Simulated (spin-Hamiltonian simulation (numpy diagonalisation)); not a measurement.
# O₂⁻: resonance fields against angle

Each point is a computed resonance of the superoxide ion O₂⁻ at 34 GHz for one direction of the field in the xy plane. Spin S = 1/2; g = 1.9710, 1.9601 and 2.1849 along x, y and z. Nuclei are left out.

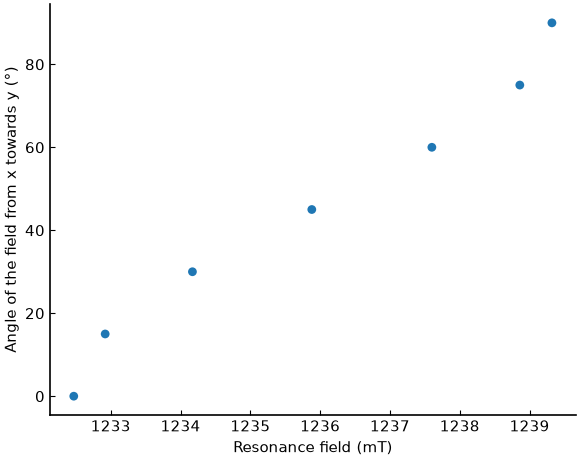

A spin 1/2 has one line at each angle. It sits at 1232.5 mT with the field along x and at 1239.3 mT along y, which gives g = 1.971 and 1.960 by hν = g μ_B B. In between g follows g² = gx² cos²θ + gy² sin²θ.
